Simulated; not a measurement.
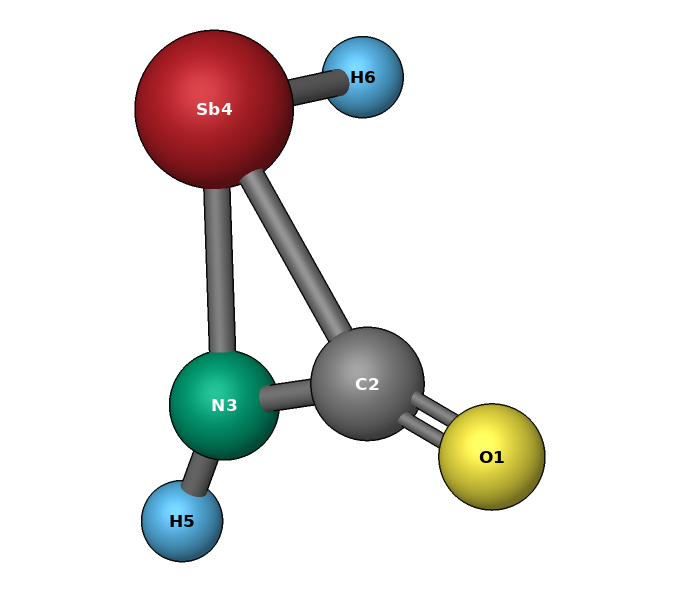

The questions are on Mulliken charges. The computed structure is the end point of a PBE-D4/def2-SVP optimisation. No frequency run is at hand to confirm it as a minimum. Properties computed with RKS PBE-D4/def2-SVP, core potentials on Sb.

Give the Mulliken charges atom by atom.

| atom | value (e) |
| --- | --- |
| O1 | −0.13 |
| C2 | 0.09 |
| N3 | −0.31 |
| Sb4 | 0.26 |
| H5 | 0.14 |
| H6 | −0.07 |

Mulliken values depend strongly on the basis set and can even reverse the polarity of a bond.

The run behind this (6 atoms in its input) took 15 s (wall time) on 2 threads of Arm Neoverse V1. The host was shared, and the program was a development build.
